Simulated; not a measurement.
## Molecular dynamics, with input and output: WH5F (part 1 of 2)

- system: WH5F
- method: RKS BHLYP-D4/def2-SVP

One setting was made poor on purpose. It belongs to a series of runs on one base structure; here: dynamics from the last frame of an earlier run. Figures and captions count atoms from 1; the log counts them from 0 in places.

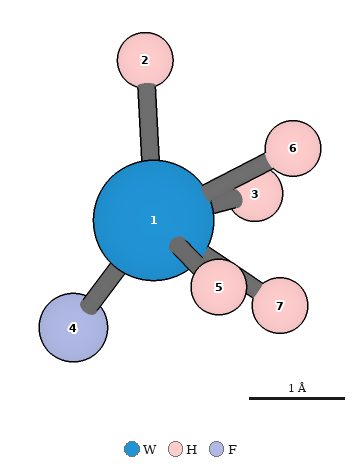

*The structure as given in the input (ball-and-stick view, seen at a tilt; atoms are numbered from 1 in the order of the input). Sticks mark near contacts.*

### The input
```yaml
crystal:
  periodic: [false, false, false]
  atoms:
    - { symbol: W, position_ang: [-0.045729, 0.466943, 0.072242] }
    - { symbol: H, position_ang: [1.536904, -0.282883, 0.342776] }
    - { symbol: H, position_ang: [0.6567, 0.233824, -1.234629] }
    - { symbol: F, position_ang: [0.132289, 2.306491, -0.180742] }
    - { symbol: H, position_ang: [-1.620972, -0.203668, 0.031895] }
    - { symbol: H, position_ang: [-0.036504, -1.040602, -0.70799] }
    - { symbol: H, position_ang: [-0.80707, 0.396483, -1.348019] }
basis:
  gaussian: { orbitals: def2-SVP }
hamiltonian:
  xc: { name: BHLYP }
  dispersion: d4
md:
  timestep: 3.0
  n_steps: 40
  ensemble: nvt_nose_hoover
  temperature: 2000.0
  initial_velocities: maxwell_boltzmann
  seed: 183677
```

Hardware: 1 thread of Arm Neoverse V2, 24 GiB of memory available, shared host.

Launch command:
```bash
dft run input.yaml --threads 1 --pin off --max-ram 2048MiB --backend cpu --events-out ev --progress --plain --runs-dir out
```

### The program's output
```
Engine: dft, aarch64-unknown-linux-gnu
Functional definition: BHLYP
  parameter a = 0.5
  exchange = (1 - a)*b88_x + a*exact_x
  correlation = lyp_c
770 factors; integrals over basis functions are off by at most 3.5e-4 eV
mean field evaluation 1: about -4611.7339 eV, gradient 3.5e1 eV
mean field evaluation 2: about -4609.3883 eV, gradient 5.1e1 eV
mean field evaluation 4: about -4614.0960 eV, gradient 1.3e0 eV
mean field evaluation 8: about -4614.1032 eV, gradient 5.7e-2 eV
mean field -4614.10325054 eV, -169.5651669059 hartree, gradient 8.7e-5 eV, S^2 0.000000; 0 other end points of the search recorded, 0 dependent functions left out
the calculation of the forces begins
reference -4614.10342751 eV, -169.5651734095 hartree; 14, 14 occupied and 57, 57 virtual orbitals, 770 factors
md step     0: t =     0.00 fs  T =  2000.0 K  F+E_penalty+E_count = -4614.24513116 eV  E_kin = 1.292600 eV  conserved = -4612.95253117 eV  (28 SCF iters)
these checks for a lower state are left out or cut short: starts, cluster_reference, orbital_swaps, neighbouring_geometries, increment
770 factors; integrals over basis functions are off by at most 1.2e-3 eV
mean field evaluation 16: about -4611.8680 eV, gradient 2.7e2 eV
mean field -4613.24160507 eV, -169.5335020188 hartree, gradient 8.6e-6 eV, S^2 0.000000; 0 other end points of the search recorded, 0 dependent functions left out
[... from here on the field's lines of each further geometry are left out, up to the last ...]
md step     1: t =     3.00 fs  T =  1238.1 K  F+E_penalty+E_count = -4613.38353211 eV  E_kin = 0.800185 eV  conserved = -4612.58341529 eV  (39 SCF iters, 75 dispersion substeps)
md step     2: t =     6.00 fs  T =  1027.4 K  F+E_penalty+E_count = -4613.38338552 eV  E_kin = 0.664020 eV  conserved = -4612.71994054 eV  (42 SCF iters, 75 dispersion substeps)
md step     3: t =     9.00 fs  T =  1389.6 K  F+E_penalty+E_count = -4613.64280578 eV  E_kin = 0.898087 eV  conserved = -4612.74650421 eV  (41 SCF iters, 75 dispersion substeps)
md step     4: t =    12.00 fs  T =  1185.2 K  F+E_penalty+E_count = -4613.49959637 eV  E_kin = 0.766018 eV  conserved = -4612.73713452 eV  (40 SCF iters, 75 dispersion substeps)
md step     5: t =    15.00 fs  T =  1679.2 K  F+E_penalty+E_count = -4614.01315375 eV  E_kin = 1.085238 eV  conserved = -4612.93408810 eV  (41 SCF iters, 75 dispersion substeps)
md step     6: t =    18.00 fs  T =  1238.0 K  F+E_penalty+E_count = -4613.48576252 eV  E_kin = 0.800090 eV  conserved = -4612.69485620 eV  (42 SCF iters, 75 dispersion substeps)
md step     7: t =    21.00 fs  T =  1125.3 K  F+E_penalty+E_count = -4613.53507293 eV  E_kin = 0.727310 eV  conserved = -4612.81990258 eV  (42 SCF iters, 75 dispersion substeps)
md step     8: t =    24.00 fs  T =  1644.6 K  F+E_penalty+E_count = -4613.86583921 eV  E_kin = 1.062928 eV  conserved = -4612.81921218 eV  (42 SCF iters, 75 dispersion substeps)
md step     9: t =    27.00 fs  T =  1619.8 K  F+E_penalty+E_count = -4613.88487569 eV  E_kin = 1.046865 eV  conserved = -4612.85962664 eV  (41 SCF iters, 75 dispersion substeps)
md step    10: t =    30.00 fs  T =  1794.1 K  F+E_penalty+E_count = -4613.97866327 eV  E_kin = 1.159522 eV  conserved = -4612.84671838 eV  (40 SCF iters, 75 dispersion substeps)
md step    11: t =    33.00 fs  T =  1775.2 K  F+E_penalty+E_count = -4613.77002176 eV  E_kin = 1.147315 eV  conserved = -4612.65680729 eV  (41 SCF iters, 75 dispersion substeps)
md step    12: t =    36.00 fs  T =  1418.5 K  F+E_penalty+E_count = -4613.56696537 eV  E_kin = 0.916756 eV  conserved = -4612.69044214 eV  (41 SCF iters, 75 dispersion substeps)
md step    13: t =    39.00 fs  T =  2012.7 K  F+E_penalty+E_count = -4613.97026135 eV  E_kin = 1.300788 eV  conserved = -4612.71685401 eV  (33 SCF iters, 75 dispersion substeps)
md step    14: t =    42.00 fs  T =  2080.9 K  F+E_penalty+E_count = -4614.14969573 eV  E_kin = 1.344868 eV  conserved = -4612.86088199 eV  (39 SCF iters, 75 dispersion substeps)
md step    15: t =    45.00 fs  T =  2114.7 K  F+E_penalty+E_count = -4613.76796397 eV  E_kin = 1.366758 eV  conserved = -4612.46616645 eV  (39 SCF iters, 75 dispersion substeps)
md step    16: t =    48.00 fs  T =  3750.7 K  F+E_penalty+E_count = -4614.98535171 eV  E_kin = 2.424088 eV  conserved = -4612.63819848 eV  (39 SCF iters, 75 dispersion substeps)
md step    17: t =    51.00 fs  T =  2943.3 K  F+E_penalty+E_count = -4614.25730676 eV  E_kin = 1.902237 eV  conserved = -4612.44322864 eV  (39 SCF iters, 95 dispersion substeps)
md step    18: t =    54.00 fs  T =  2882.5 K  F+E_penalty+E_count = -4614.27956988 eV  E_kin = 1.862961 eV  conserved = -4612.51284988 eV  (39 SCF iters, 95 dispersion substeps)
md step    19: t =    57.00 fs  T =  2891.4 K  F+E_penalty+E_count = -4614.35070977 eV  E_kin = 1.868707 eV  conserved = -4612.58487090 eV  (38 SCF iters, 95 dispersion substeps)
md step    20: t =    60.00 fs  T =  2456.9 K  F+E_penalty+E_count = -4614.10980621 eV  E_kin = 1.587893 eV  conserved = -4612.62973411 eV  (39 SCF iters, 95 dispersion substeps)
md step    21: t =    63.00 fs  T =  2285.4 K  F+E_penalty+E_count = -4613.64409423 eV  E_kin = 1.477079 eV  conserved = -4612.27861288 eV  (42 SCF iters, 95 dispersion substeps)
md step    22: t =    66.00 fs  T =  2187.7 K  F+E_penalty+E_count = -4613.51068253 eV  E_kin = 1.413910 eV  conserved = -4612.21161211 eV  (41 SCF iters, 95 dispersion substeps)
md step    23: t =    69.00 fs  T =  1589.9 K  F+E_penalty+E_count = -4613.04474058 eV  E_kin = 1.027544 eV  conserved = -4612.13468475 eV  (40 SCF iters, 95 dispersion substeps)
md step    24: t =    72.00 fs  T =  1655.0 K  F+E_penalty+E_count = -4613.18775086 eV  E_kin = 1.069640 eV  conserved = -4612.23824410 eV  (42 SCF iters, 95 dispersion substeps)
md step    25: t =    75.00 fs  T =  2218.0 K  F+E_penalty+E_count = -4613.53165598 eV  E_kin = 1.433507 eV  conserved = -4612.22184002 eV  (42 SCF iters, 95 dispersion substeps)
md step    26: t =    78.00 fs  T =  1787.4 K  F+E_penalty+E_count = -4613.18819202 eV  E_kin = 1.155197 eV  conserved = -4612.16033986 eV  (41 SCF iters, 95 dispersion substeps)
md step    27: t =    81.00 fs  T =  1905.1 K  F+E_penalty+E_count = -4613.69723807 eV  E_kin = 1.231243 eV  conserved = -4612.59695607 eV  (43 SCF iters, 95 dispersion substeps)
md step    28: t =    84.00 fs  T =  1957.2 K  F+E_penalty+E_count = -4613.55557209 eV  E_kin = 1.264945 eV  conserved = -4612.42559222 eV  (42 SCF iters, 95 dispersion substeps)
md step    29: t =    87.00 fs  T =  2209.7 K  F+E_penalty+E_count = -4613.86416365 eV  E_kin = 1.428098 eV  conserved = -4612.57549888 eV  (40 SCF iters, 95 dispersion substeps)
md step    30: t =    90.00 fs  T =  2130.9 K  F+E_penalty+E_count = -4613.56078028 eV  E_kin = 1.377222 eV  conserved = -4612.32757202 eV  (31 SCF iters, 95 dispersion substeps)
md step    31: t =    93.00 fs  T =  2112.6 K  F+E_penalty+E_count = -4613.61330828 eV  E_kin = 1.365398 eV  conserved = -4612.39637275 eV  (41 SCF iters, 95 dispersion substeps)
md step    32: t =    96.00 fs  T =  1722.1 K  F+E_penalty+E_count = -4613.42639670 eV  E_kin = 1.112990 eV  conserved = -4612.46594234 eV  (40 SCF iters, 95 dispersion substeps)
md step    33: t =    99.00 fs  T =  2142.7 K  F+E_penalty+E_count = -4613.55974813 eV  E_kin = 1.384835 eV  conserved = -4612.33191132 eV  (43 SCF iters, 107 dispersion substeps)
md step    34: t =   102.00 fs  T =  2448.7 K  F+E_penalty+E_count = -4613.81279061 eV  E_kin = 1.582575 eV  conserved = -4612.39252631 eV  (42 SCF iters, 107 dispersion substeps)
md step    35: t =   105.00 fs  T =  1968.9 K  F+E_penalty+E_count = -4613.26970993 eV  E_kin = 1.272485 eV  conserved = -4612.16438922 eV  (41 SCF iters, 107 dispersion substeps)
md step    36: t =   108.00 fs  T =  2538.3 K  F+E_penalty+E_count = -4614.01524874 eV  E_kin = 1.640526 eV  conserved = -4612.54689540 eV  (39 SCF iters, 107 dispersion substeps)
md step    37: t =   111.00 fs  T =  1922.2 K  F+E_penalty+E_count = -4612.84040771 eV  E_kin = 1.242292 eV  conserved = -4611.77494170 eV  (41 SCF iters, 107 dispersion substeps)
md step    38: t =   114.00 fs  T =  3199.3 K  F+E_penalty+E_count = -4613.26653691 eV  E_kin = 2.067734 eV  conserved = -4611.38091750 eV  (74 SCF iters, 107 dispersion substeps)
md step    39: t =   117.00 fs  T =  2880.8 K  F+E_penalty+E_count = -4613.09541239 eV  E_kin = 1.861881 eV  conserved = -4611.42046996 eV  (43 SCF iters, 107 dispersion substeps)
the calculation of the forces begins
reference -4612.80282429 eV, -169.5173771227 hartree; 14, 14 occupied and 57, 57 virtual orbitals, 770 factors
770 factors; integrals over basis functions are off by at most 3.9e-4 eV
mean field evaluation 384: about -4612.8026 eV, gradient 6.7e-3 eV
mean field -4612.80263902 eV, -169.5173703141 hartree, gradient 2.0e-5 eV, S^2 0.000000; 1 other end points of the search recorded, 0 dependent functions left out
the calculation of the forces begins
reference -4612.80282429 eV, -169.5173771227 hartree; 14, 14 occupied and 57, 57 virtual orbitals, 770 factors
md step    40: t =   120.00 fs  T =  2643.0 K  F+E_penalty+E_count = -4612.95951390 eV  E_kin = 1.708187 eV  conserved = -4611.44137405 eV  (32 SCF iters, 107 dispersion substeps)
```

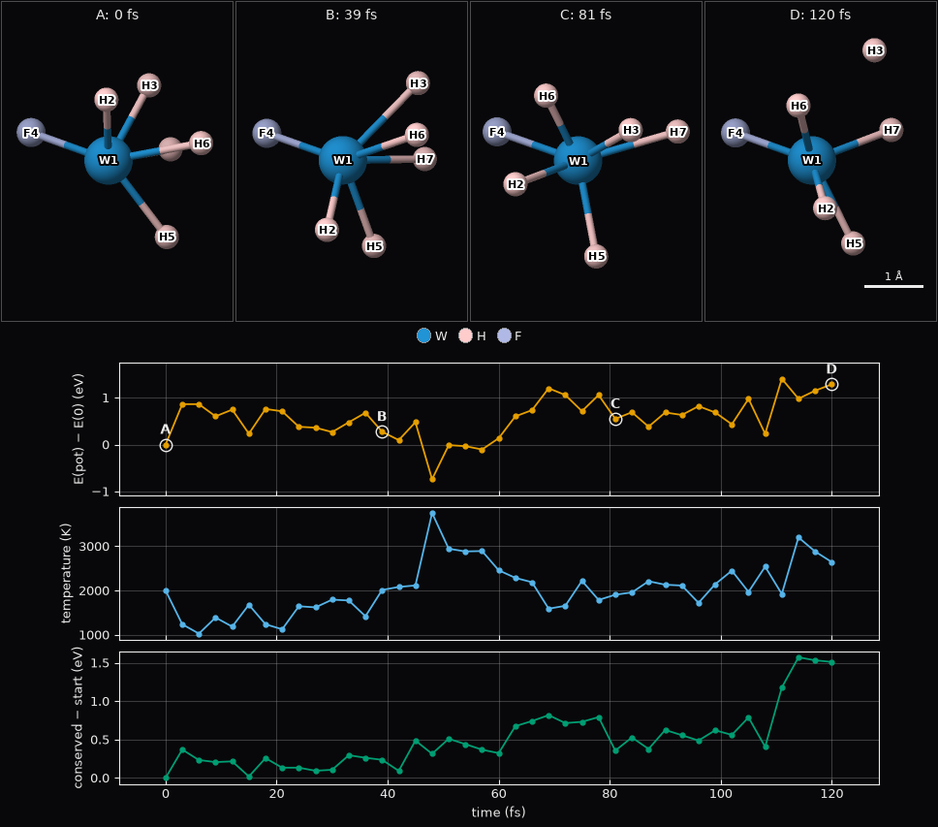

*Frames of the molecular dynamics (ball-and-stick, seen at a tilt) above the curves, on which the letters mark them.*

The trajectory kept here has 41 frames over 120 fs. The temperature starts at 2000 K, ranges from 1027 to 3751 K and averages 2189 K over the second half. The potential energy ends 1.286 eV above its first value. The conserved quantity stays within 1.6 eV. After an unweighted best fit of the last frame on the first, the root-mean-square displacement is 0.99 Å, and H6 has moved furthest (1.72 Å).

```
Total energy: -4612.95969917 eV, -169.5231421682 hartree
Atom 0 at    -0.057957     0.473722     0.044341 Å, force     6.362033    -1.695290    -3.787133 eV/Å
Atom 1 at    -0.049432    -0.762217     1.076397 Å, force    -0.228152    -0.628892     1.919128 eV/Å
Atom 2 at     1.398232    -0.600766    -1.442455 Å, force    -1.763792     1.482658     2.163892 eV/Å
Atom 3 at     0.188991     2.287202    -0.011482 Å, force    -0.223220     0.487782     1.029107 eV/Å
Atom 4 at    -1.582761    -0.002956     0.387170 Å, force    -0.820518    -0.295988     0.313491 eV/Å
Atom 5 at     1.635630    -0.417803     0.367595 Å, force    -2.144541     1.019049    -0.254677 eV/Å
Atom 6 at    -0.511058     0.014046    -1.406268 Å, force    -1.181808    -0.369318    -1.383809 eV/Å
Dipole moment:    -0.076934     0.074089     0.105249 e Å
```

### Trajectory as extended XYZ (Å, eV, eV/Å), 27 of the 41 frames kept, from step=0 to step=40
```
7
Properties=species:S:1:pos:R:3:forces:R:3 step=0 time_fs=0.0 energy=-4614.24513 temperature=2000.0
W    -0.0457    0.4669    0.0722   -0.8268  -0.3524   2.5658
H     1.5369   -0.2829    0.3428   -1.0614  -0.0438   0.0015
H     0.6567    0.2338   -1.2346    1.8697  -0.0531  -2.7239
F     0.1323    2.3065   -0.1807   -0.0535   0.4135  -0.1258
H    -1.6210   -0.2037    0.0319    0.2970  -0.1515   0.5494
H    -0.0365   -1.0406   -0.7080   -0.0681   0.1468   0.1850
H    -0.8071    0.3965   -1.3480   -0.1570   0.0406  -0.4520
7
Properties=species:S:1:pos:R:3:forces:R:3 step=2 time_fs=6.0 energy=-4613.38339 temperature=1027.4
W    -0.0448    0.4615    0.0782    2.8647   0.3901  -5.1608
H     1.5449   -0.4699    0.2515   -1.8107   0.3174   0.4948
H     0.8653    0.3298   -1.6192   -1.2756   0.4966   2.5989
F     0.1209    2.3615   -0.1966   -0.2108  -1.2760   0.4104
H    -1.6807    0.0649   -0.1852    0.0346  -0.4905   0.9302
H    -0.1529   -0.9779   -0.8030    0.3122  -0.2421   0.5486
H    -0.8067    0.1102   -1.3509    0.0856   0.8045   0.1779
7
Properties=species:S:1:pos:R:3:forces:R:3 step=3 time_fs=9.0 energy=-4613.64281 temperature=1389.6
W    -0.0421    0.4598    0.0787   -0.0204   0.6767  -6.2676
H     1.3041   -0.5217    0.2625   -0.0274  -0.6248   0.6582
H     0.8216    0.4500   -1.5001   -0.9027   0.0601   1.8904
F     0.1138    2.3825   -0.2029   -0.1224  -1.8195   0.7580
H    -1.7136    0.1344   -0.1749    0.3841  -0.4701   0.7862
H    -0.1800   -1.1517   -0.8901    0.3276   1.5395   1.3787
H    -0.8202    0.0632   -1.3798    0.3612   0.6381   0.7961
7
Properties=species:S:1:pos:R:3:forces:R:3 step=5 time_fs=15.0 energy=-4614.01315 temperature=1679.2
W    -0.0390    0.4580    0.0736   -0.6723   0.8933   2.2787
H     0.9947   -0.9000    0.4788   -0.1645   0.7178   0.2843
H     0.7408    0.6766   -1.2226    1.2190  -0.5825  -2.8179
F     0.0989    2.3994   -0.2046    0.0245  -1.6708   0.9115
H    -1.6785    0.1621    0.0214   -0.1865  -0.2764   0.0486
H    -0.1428   -1.0781   -0.7228    0.3699   0.6157   0.3028
H    -0.7808    0.1233   -1.2776   -0.5901   0.3030  -1.0081
7
Properties=species:S:1:pos:R:3:forces:R:3 step=6 time_fs=18.0 energy=-4613.48576 temperature=1238.0
W    -0.0389    0.4580    0.0721    2.9281   4.3822   1.1546
H     0.9146   -1.1111    0.6521   -0.8927   2.0498  -0.3163
H     0.8867    0.7277   -1.4702   -1.1991  -1.1813   1.3923
F     0.0917    2.3960   -0.1993   -0.0274  -1.4557   0.7041
H    -1.6597    0.1367    0.1441   -0.4788  -0.2958  -0.1508
H    -0.0747   -0.9101   -0.5610    0.0675  -3.6186  -2.2601
H    -0.8098    0.2017   -1.3019   -0.3976   0.1194  -0.5239
```

Run time: the BHLYP-D4/def2-SVP dynamics run behind this (7 atoms in its input) took 1.9 min of wall time on one thread of Arm Neoverse V2. The machine was shared, and the program was a development build.
